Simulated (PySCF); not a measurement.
# AlI (iodoaluminum): CCSDT(Q)/STO-3G

What is the energy change on altering one bond length of AlI (iodoaluminum) at CCSDT(Q)/STO-3G? Input form: a Python script.

The calculation is run with PySCF 2.14.0.

7 further runs of the same task are left out: 1 that didn't finish, 6 set aside as unsound or not needed.

**1. The molecule**

AlI has 2 atoms, charge 0, and is taken as a singlet. As SMILES, `[Al][I]`. The bond length is the measured one.

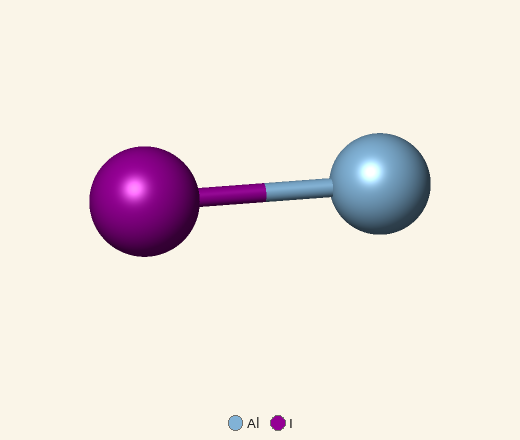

Viewed from a chosen angle; aluminium light blue, iodine purple.

**2. The energy at CCSDT(Q)/STO-3G**

Input file job.py:

```python
from pyscf import gto, cc

mol = gto.M(
    atom=[
    ('Al', (0.000000, 0.000000, 0.000000)),
    ('I', (0.000000, 0.000000, 2.537102)),
],
    basis='sto-3g',
    max_memory=1860,
    verbose=3,
    charge=0,
)

mf = mol.RHF()
mf.conv_tol = 1e-10
mf.kernel()
if not mf.converged:
    mf = mf.newton().run(mf.mo_coeff, mf.mo_occ)

mycc = cc.CCSDT(mf, frozen=23)
mycc.kernel()
e_bracket, e_q = mycc.ccsdt_q()
etot = mycc.e_tot + e_q
print('Final energy', etot)
```

The run is started by

```bash
$ OMP_NUM_THREADS=1 python job.py
```

Output:

```text
converged SCF energy = -7089.74716022623
_make_eris_incore_RCCSDT

WARN: A large `blksize` is being used, which may cause large memory consumption
      for storing contraction intermediates. If memory is sufficient, consider using
      `pyscf.cc.rccsdt_highm.RCCSDT` instead.

RCCSDT converged
E(RCCSDT) = -7089.785352679257   E_corr = -0.03819245302704434
E_corr(same-spin) = -0.00173505328236352
E_corr(oppo-spin) = -0.0364573997446808
_make_eris_incore_RCCSDT
Final energy -7089.78539402931
```

Run time: 2.5 s. Hardware: 1 thread of Arm Neoverse V2, shared host; peak memory 0.12 GiB.

**3. The distorted shape, same level**

Input file run.py:

```python
from pyscf import gto, scf, cc

mol = gto.M(
    atom='Al 0.000000 0.000000 -1.268598; I 0.000000 0.000000 2.537102',
    verbose=3,
    basis='sto-3g',
    spin=0,
    max_memory=1860,
)

mf = scf.RHF(mol)
mf.conv_tol = 1e-10
mf.kernel()
if not mf.converged:
    mf = mf.newton().run(mf.mo_coeff, mf.mo_occ)

mycc = cc.CCSDT(mf, frozen=23)
mycc.kernel()
e_bracket, e_q = mycc.ccsdt_q()
energy = mycc.e_tot + e_q
print('Final energy', energy)
```

The run is started by

```bash
$ OMP_NUM_THREADS=1 python run.py
```

Output:

```text
converged SCF energy = -7089.64106945984
_make_eris_incore_RCCSDT

WARN: A large `blksize` is being used, which may cause large memory consumption
      for storing contraction intermediates. If memory is sufficient, consider using
      `pyscf.cc.rccsdt_highm.RCCSDT` instead.

RCCSDT converged
E(RCCSDT) = -7089.67908722604   E_corr = -0.03801776620368737
E_corr(same-spin) = -7.17231176437279e-05
E_corr(oppo-spin) = -0.0379460430860436
_make_eris_incore_RCCSDT
Final energy -7089.679088390154
```

Run time: 2.6 s. Hardware: 1 thread of Arm Neoverse V2, shared host; peak memory 0.1 GiB.

**4. Outcome**

Level: CCSDT(Q)/STO-3G, 23 core orbitals frozen.

| quantity | value |
| --- | --- |
| first shape: total energy | -7089.78539 Eh |
| first shape: dipole moment (Hartree–Fock density) | 5.42 D |
| first shape: HOMO energy (Hartree–Fock orbitals) | -5.18 eV |
| first shape: LUMO energy (Hartree–Fock orbitals) | 8.17 eV |
| first shape: HOMO–LUMO gap (Hartree–Fock orbitals) | 13.35 eV |
| first shape: correlation energy (23 core orbitals frozen) | -38.2 mEh |
| first shape: T1 diagnostic | 0.006 |
| distorted shape: total energy | -7089.67909 Eh |
| distorted shape: dipole moment (Hartree–Fock density) | 15.65 D |
| distorted shape: HOMO energy (Hartree–Fock orbitals) | -2.57 eV |
| distorted shape: LUMO energy (Hartree–Fock orbitals) | 5.09 eV |
| distorted shape: HOMO–LUMO gap (Hartree–Fock orbitals) | 7.66 eV |
| distorted shape: correlation energy (23 core orbitals frozen) | -38.0 mEh |
| distorted shape: T1 diagnostic | 0.004 |
| energy change with the Al1–I2 bond stretched from 2.537 to 3.806 Å | 2.893 eV |

With the Al1–I2 bond stretched from 2.537 to 3.806 Å the energy rises by 2.89 eV (279 kJ/mol). The first shape isn't relaxed at this level, so the change isn't measured from a minimum. The minimal basis adds a large error of its own. Relativity is left out (first shape) although the molecule holds a heavy atom. Relativity is left out (distorted shape) although the molecule holds a heavy atom.
